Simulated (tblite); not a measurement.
## C2H12OSSi4: geometry relaxation (part 1 of 3)

- system: C2H12OSSi4
- method: GFN2-xTB geometry optimisation, gas phase (tblite 0.8.0)

It belongs to a series of runs on one base structure; here: H on Si replaced by SH.

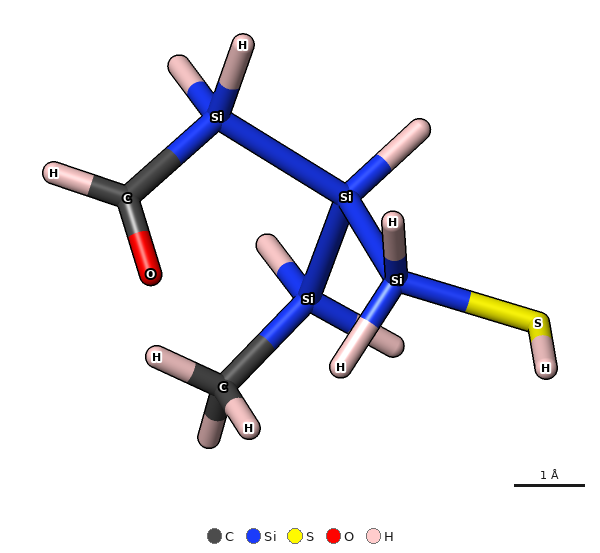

*The structure as given in the input (stick view, seen at a tilt).*

Bond lengths as drawn: C–H 1.08 to 1.11 Å, C–O 1.22 Å, C–Si 1.85 to 1.86 Å, H–S 1.33 Å, H–Si 1.47 to 1.50 Å, Si–Si 2.26 to 2.28 Å and S–Si 2.14 Å.

The input
```
{"job": {"kind": "relax", "xc": "GFN2-xTB", "basis": "xTB"}, "charge": 0, "multiplicity": 1}
C     -0.011600     2.343500     0.743100
Si     0.054300     1.783400    -1.014500
Si     0.069200    -0.491500    -1.200700
Si    -1.728600    -1.312500    -0.088200
S     -3.513000    -1.149500    -1.254600
Si     1.931500    -1.309300    -0.206600
C      1.949500    -0.905500     1.609400
O      0.898500    -0.628400     2.166800
H     -0.070300     3.435300     0.796300
H     -0.904400     1.951600     1.266200
H      0.862300     2.040300     1.308000
H      1.296100     2.302900    -1.629200
H     -1.091500     2.343800    -1.752600
H      0.056000    -0.894400    -2.647100
H     -1.541400    -2.757100     0.204500
H     -1.992400    -0.601500     1.202600
H     -4.342100    -1.691200    -0.360900
H      2.009700    -2.785700    -0.422200
H      3.138600    -0.729300    -0.861600
H      2.924400    -0.934100     2.138200
```

The first line tells a small driver script what to run in tblite; the rest is the geometry in Å.

Launched with:
```bash
OMP_NUM_THREADS=1 python <driver script> task.json out
```

What the program printed
```
step      E/eV     max force
  0    -668.37485    2.056
  1    -668.50094    1.347
  2    -668.55247    0.972
  3    -668.57950    0.428
  4    -668.61139    0.551
  5    -668.63329    0.506
  6    -668.65396    0.483
  7    -668.67290    0.430
  8    -668.69586    0.434
  9    -668.71927    0.516
 10    -668.73632    0.318
 11    -668.74479    0.230
 12    -668.75039    0.199
 13    -668.75547    0.188
 14    -668.75895    0.143
 15    -668.76119    0.118
 16    -668.76315    0.139
 17    -668.76541    0.169
 18    -668.76764    0.124
 19    -668.76942    0.122
 20    -668.77094    0.105
 21    -668.77262    0.153
 22    -668.77431    0.138
 23    -668.77574    0.132
 24    -668.77702    0.108
 25    -668.77851    0.124
 26    -668.78034    0.177
 27    -668.78209    0.154
 28    -668.78332    0.075
 29    -668.78418    0.080
 30    -668.78514    0.111
 31    -668.78646    0.116
 32    -668.78785    0.105
 33    -668.78901    0.070
 34    -668.78989    0.084
 35    -668.79067    0.086
 36    -668.79144    0.078
 37    -668.79213    0.077
 38    -668.79269    0.064
 39    -668.79320    0.068
 40    -668.79378    0.057
 41    -668.79446    0.075
 42    -668.79521    0.076
 43    -668.79585    0.056
 44    -668.79632    0.053
 45    -668.79676    0.057
 46    -668.79744    0.092
 47    -668.79859    0.136
 48    -668.80025    0.152
 49    -668.80183    0.114
 50    -668.80284    0.062
 51    -668.80358    0.075
 52    -668.80463    0.113
 53    -668.80680    0.186
 54    -668.81053    0.253
 55    -668.81525    0.265
 56    -668.82019    0.128
 57    -668.82238    0.146
 58    -668.82326    0.371
 59    -668.82555    0.144
 60    -668.82802    0.066
 61    -668.83097    0.183
 62    -668.83327    0.177
 63    -668.83500    0.109
 64    -668.83663    0.105
 65    -668.83845    0.116
 66    -668.84010    0.100
 67    -668.84075    0.054
 68    -668.84110    0.055
 69    -668.84155    0.058
 70    -668.84225    0.076
 71    -668.84328    0.082
 72    -668.84445    0.071
 73    -668.84535    0.059
 74    -668.84593    0.066
 75    -668.84644    0.063
 76    -668.84714    0.069
 77    -668.84817    0.075
 78    -668.84935    0.067
 79    -668.85028    0.051
 80    -668.85082    0.041
 81    -668.85117    0.045
 82    -668.85152    0.037
 83    -668.85190    0.049
 84    -668.85228    0.057
 85    -668.85264    0.049
 86    -668.85299    0.042
 87    -668.85325    0.037
 88    -668.85342    0.028
 89    -668.85356    0.029
 90    -668.85374    0.033
 91    -668.85399    0.039
 92    -668.85429    0.042
 93    -668.85456    0.045
 94    -668.85476    0.040
 95    -668.85491    0.028
 96    -668.85503    0.024
 97    -668.85512    0.023
 98    -668.85521    0.019
 99    -668.85530    0.024
100    -668.85542    0.030
101    -668.85559    0.034
102    -668.85581    0.037
103    -668.85604    0.029
104    -668.85622    0.027
105    -668.85632    0.019
106    -668.85639    0.019
107    -668.85647    0.024
108    -668.85659    0.030
109    -668.85679    0.047
110    -668.85705    0.063
111    -668.85731    0.050
112    -668.85748    0.029
113    -668.85758    0.020
114    -668.85767    0.033
115    -668.85783    0.042
116    -668.85807    0.043
117    -668.85832    0.038
118    -668.85850    0.024
119    -668.85861    0.022
120    -668.85872    0.028
121    -668.85885    0.028
122    -668.85907    0.031
123    -668.85931    0.031
124    -668.85950    0.026
125    -668.85963    0.026
126    -668.85975    0.028
127    -668.85988    0.025
128    -668.86008    0.031
129    -668.86021    0.036
130    -668.86037    0.028
131    -668.86055    0.027
132    -668.86077    0.032
133    -668.86097    0.027
134    -668.86110    0.025
135    -668.86119    0.016
136    -668.86125    0.016
137    -668.86131    0.022
138    -668.86139    0.025
139    -668.86151    0.030
140    -668.86166    0.033
141    -668.86180    0.027
142    -668.86190    0.016
143    -668.86197    0.023
144    -668.86204    0.025
145    -668.86212    0.025
146    -668.86220    0.021
147    -668.86227    0.018
148    -668.86236    0.023
149    -668.86250    0.029
150    -668.86269    0.044
151    -668.86294    0.046
152    -668.86325    0.042
153    -668.86356    0.052
154    -668.86380    0.050
155    -668.86408    0.042
156    -668.86433    0.040
157    -668.86451    0.030
158    -668.86470    0.037
159    -668.86491    0.042
160    -668.86510    0.036
161    -668.86524    0.023
162    -668.86536    0.027
163    -668.86548    0.024
164    -668.86562    0.025
165    -668.86576    0.033
166    -668.86590    0.031
167    -668.86604    0.034
168    -668.86621    0.025
169    -668.86638    0.026
170    -668.86650    0.024
171    -668.86659    0.020
172    -668.86664    0.016
173    -668.86668    0.014
174    -668.86672    0.016
175    -668.86677    0.020
176    -668.86681    0.025
177    -668.86686    0.017
178    -668.86689    0.011
179    -668.86691    0.012
180    -668.86693    0.012
181    -668.86696    0.012
182    -668.86701    0.014
183    -668.86705    0.016
184    -668.86710    0.015
185    -668.86716    0.016
186    -668.86722    0.017
187    -668.86729    0.020
188    -668.86735    0.017
189    -668.86741    0.020
190    -668.86745    0.014
191    -668.86750    0.011
192    -668.86753    0.009
```

Trajectory as extended XYZ (Å, eV, eV/Å), 24 of the 193 frames kept, from step=0 to step=192
```
20
Properties=species:S:1:pos:R:3:forces:R:3 step=0 energy=-668.37485
C    -0.0116    2.3435    0.7431   -0.6080   0.5100   1.1830
Si    0.0543    1.7834   -1.0145    0.0880   0.3150  -1.3990
Si    0.0692   -0.4915   -1.2007   -0.2240   0.0520  -0.7590
Si   -1.7286   -1.3125   -0.0882   -0.1510  -0.4830   1.0900
S    -3.5130   -1.1495   -1.2546   -0.3820  -0.0630  -0.0010
Si    1.9315   -1.3093   -0.2066    0.8180  -0.8590  -1.6790
C     1.9495   -0.9055    1.6094   -0.7630   0.1410   0.7370
O     0.8985   -0.6284    2.1668    1.0600  -0.1740  -0.0810
H    -0.0703    3.4353    0.7963    0.0240  -0.2110   0.0760
H    -0.9044    1.9516    1.2662    0.5150   0.1840  -0.2320
H     0.8623    2.0403    1.3080    0.0080  -0.0490   0.0740
H     1.2961    2.3029   -1.6292   -0.1310   0.1030   0.0540
H    -1.0915    2.3438   -1.7526    0.1030   0.0990   0.0720
H     0.0560   -0.8944   -2.6471    0.0400   0.0640   0.4100
H    -1.5414   -2.7571    0.2045   -0.2450   0.2970   0.0290
H    -1.9924   -0.6015    1.2026   -0.0390  -0.3550  -0.5190
H    -4.3421   -1.6912   -0.3609    0.1410   0.0930  -0.1460
H     2.0097   -2.7857   -0.4222    0.1790   0.4080   0.3560
H     3.1386   -0.7293   -0.8616   -0.1260  -0.2200   0.4050
H     2.9244   -0.9341    2.1382   -0.3060   0.1500   0.3310
20
Properties=species:S:1:pos:R:3:forces:R:3 step=8 energy=-668.69586
C    -0.0212    2.3775    0.7510    0.1330  -0.0490  -0.1880
Si    0.0530    1.8631   -1.0841   -0.0160   0.0650   0.0910
Si    0.0233   -0.4630   -1.2308    0.2160  -0.0430  -0.0080
Si   -1.7380   -1.3699   -0.0341    0.0520  -0.0500   0.2010
S    -3.5176   -1.1575   -1.2411   -0.0740  -0.0280  -0.0440
Si    1.9692   -1.3580   -0.3261    0.1960  -0.0590   0.1950
C     1.9518   -0.9380    1.5641   -0.4090   0.1360   0.0480
O     0.9347   -0.6483    2.1592    0.0380  -0.1390  -0.3810
H    -0.0722    3.4540    0.8495    0.0070   0.1400   0.0240
H    -0.8806    1.9634    1.2572   -0.2290  -0.0750   0.0000
H     0.8464    2.0382    1.3087    0.0890  -0.0070  -0.0770
H     1.3098    2.3886   -1.6558   -0.1560   0.0600   0.0130
H    -1.1087    2.4361   -1.7828    0.1240   0.0980   0.0220
H     0.0393   -0.9147   -2.6492   -0.0850   0.0440   0.1440
H    -1.6260   -2.8040    0.2590   -0.0970   0.0730   0.0340
H    -2.0504   -0.6451    1.2006   -0.0250  -0.1310  -0.0770
H    -4.3555   -1.6895   -0.3662   -0.0100   0.0110  -0.0140
H     2.1113   -2.8326   -0.3390    0.0980   0.2540   0.0230
H     3.2431   -0.7669   -0.7985   -0.1550  -0.2000   0.1090
H     2.8829   -0.9228    2.1553    0.3020  -0.1010  -0.1140
20
Properties=species:S:1:pos:R:3:forces:R:3 step=17 energy=-668.76541
C    -0.0245    2.3939    0.7391    0.0660  -0.0430  -0.1120
Si    0.0458    1.8910   -1.0921    0.0050   0.0630   0.0310
Si    0.0495   -0.4538   -1.1855    0.0190  -0.0010   0.0060
Si   -1.7287   -1.3914   -0.0093   -0.0290  -0.0220   0.1310
S    -3.5024   -1.1774   -1.2412   -0.0150   0.0080  -0.0720
Si    2.0109   -1.3730   -0.3393    0.0650  -0.0130   0.0340
C     1.9390   -0.9452    1.5241   -0.1640   0.0260   0.0310
O     0.8981   -0.6834    2.0844    0.0360  -0.0360  -0.1090
H    -0.0671    3.4691    0.8695   -0.0030   0.0570  -0.0270
H    -0.8950    1.9686    1.2236   -0.0670  -0.0250   0.0690
H     0.8517    2.0355    1.2709    0.0000  -0.0150   0.0400
H     1.2685    2.4674   -1.6738    0.0250  -0.0080  -0.0130
H    -1.0761    2.5258   -1.7922   -0.0370  -0.0130  -0.0120
H    -0.0069   -0.9075   -2.5962   -0.0280   0.0140   0.0200
H    -1.7010   -2.8223    0.3055    0.0340  -0.0020  -0.0110
H    -2.0979   -0.6988    1.2205   -0.0010   0.0080   0.0270
H    -4.3646   -1.6828   -0.3734    0.0300   0.0140  -0.0090
H     2.2090   -2.8282   -0.2937   -0.0040  -0.0100  -0.0450
H     3.3112   -0.8360   -0.7574    0.0070   0.0010  -0.0400
H     2.8752   -0.9407    2.1135    0.0600  -0.0010   0.0610
20
Properties=species:S:1:pos:R:3:forces:R:3 step=25 energy=-668.77851
C    -0.0257    2.3943    0.7343    0.0480  -0.0070  -0.0950
Si    0.0463    1.8973   -1.0995    0.0050  -0.0040   0.0540
Si    0.0606   -0.4543   -1.1389   -0.0550   0.0600  -0.0500
Si   -1.7294   -1.3861    0.0358    0.0400  -0.0120   0.0640
S    -3.4660   -1.1851   -1.2600    0.0460   0.0170   0.0290
Si    2.0442   -1.3791   -0.3503    0.0060  -0.0020   0.0060
C     1.9292   -0.9556    1.5126   -0.1220   0.0180   0.0170
O     0.8611   -0.7053    2.0259    0.0270  -0.0310  -0.0660
H    -0.0608    3.4720    0.8471    0.0040   0.0490   0.0450
H    -0.8995    1.9802    1.2259   -0.0510   0.0030   0.0000
H     0.8440    2.0322    1.2758    0.0060   0.0190  -0.0070
H     1.2691    2.4801   -1.6866   -0.0510  -0.0350   0.0230
H    -1.0855    2.5296   -1.7962    0.0420  -0.0540   0.0250
H    -0.0451   -0.8914   -2.5514    0.0010  -0.0220  -0.0040
H    -1.6905   -2.8268    0.3148    0.0170   0.0520   0.0280
H    -2.1239   -0.7039    1.2675   -0.0130  -0.0420  -0.0540
H    -4.3445   -1.6645   -0.3950   -0.0090   0.0060  -0.0200
H     2.2313   -2.8353   -0.3259    0.0020  -0.0240  -0.0200
H     3.3423   -0.8507   -0.7836    0.0070   0.0190   0.0010
H     2.8376   -0.9367    2.1445    0.0480  -0.0100   0.0230
20
Properties=species:S:1:pos:R:3:forces:R:3 step=33 energy=-668.78901
C    -0.0238    2.4181    0.7374   -0.0030  -0.0150  -0.0370
Si    0.0479    1.8953   -1.0837    0.0030  -0.0370  -0.0580
Si    0.0658   -0.4512   -1.1298   -0.0170   0.0010  -0.0020
Si   -1.6974   -1.3812    0.0861   -0.0620   0.0020  -0.0280
S    -3.4045   -1.1718   -1.2573    0.0500  -0.0170   0.0340
Si    2.0617   -1.3834   -0.3734    0.0090  -0.0050   0.0270
C     1.9022   -0.9721    1.4939   -0.0130  -0.0190  -0.0290
O     0.8124   -0.7374    1.9669   -0.0050  -0.0180  -0.0050
H    -0.0498    3.4973    0.8552    0.0070  -0.0200   0.0060
H    -0.9109    2.0082    1.2123    0.0250   0.0360   0.0550
H     0.8413    2.0435    1.2782   -0.0360   0.0300   0.0420
H     1.2616    2.4653   -1.6894    0.0210   0.0130   0.0010
H    -1.0893    2.4910   -1.7931   -0.0180   0.0080   0.0000
H    -0.0769   -0.9031   -2.5353    0.0020   0.0000   0.0080
H    -1.6502   -2.8204    0.3636    0.0110   0.0230   0.0230
H    -2.1624   -0.7192    1.3016    0.0330  -0.0020  -0.0140
H    -4.3257   -1.6426   -0.4324    0.0230   0.0050  -0.0030
H     2.2447   -2.8424   -0.3712    0.0130   0.0300   0.0000
H     3.3604   -0.8429   -0.7951   -0.0210  -0.0010   0.0350
H     2.7880   -0.9405    2.1623   -0.0260  -0.0160  -0.0530
20
Properties=species:S:1:pos:R:3:forces:R:3 step=42 energy=-668.79521
C    -0.0250    2.4302    0.7390    0.0140   0.0050  -0.0270
Si    0.0483    1.8896   -1.0809   -0.0050   0.0000   0.0040
Si    0.0597   -0.4541   -1.1322    0.0380   0.0210  -0.0290
Si   -1.6777   -1.3772    0.1118   -0.0750  -0.0120   0.0070
S    -3.3603   -1.1753   -1.2624    0.0340  -0.0380   0.0470
Si    2.0575   -1.3855   -0.3966    0.0430  -0.0160   0.0460
C     1.8639   -0.9967    1.4686   -0.0240  -0.0170  -0.0050
O     0.7682   -0.7775    1.9368    0.0400  -0.0280  -0.0020
H    -0.0373    3.5111    0.8368    0.0010   0.0220  -0.0010
H    -0.9147    2.0461    1.2290   -0.0150  -0.0010  -0.0060
H     0.8315    2.0617    1.2970    0.0060  -0.0050  -0.0090
H     1.2632    2.4617   -1.6872   -0.0160   0.0000   0.0150
H    -1.0967    2.4722   -1.7910    0.0070   0.0190   0.0080
H    -0.0933   -0.9166   -2.5313   -0.0140   0.0080  -0.0270
H    -1.6157   -2.8093    0.4179   -0.0060   0.0030  -0.0100
H    -2.1575   -0.7139    1.3195    0.0160   0.0310  -0.0150
H    -4.2989   -1.6294   -0.4498    0.0030  -0.0030   0.0080
H     2.2684   -2.8394   -0.3984    0.0040   0.0020  -0.0150
H     3.3632   -0.8270   -0.7668   -0.0100   0.0120   0.0000
H     2.7481   -0.9600    2.1369   -0.0400  -0.0030   0.0100
```

Cost: the GFN2-xTB geometry optimisation behind this (20 atoms in its input) took 2.2 s on one thread of Arm Neoverse V2, with a peak memory of 0.18 GiB. The host was shared with other jobs, which can slow a run.
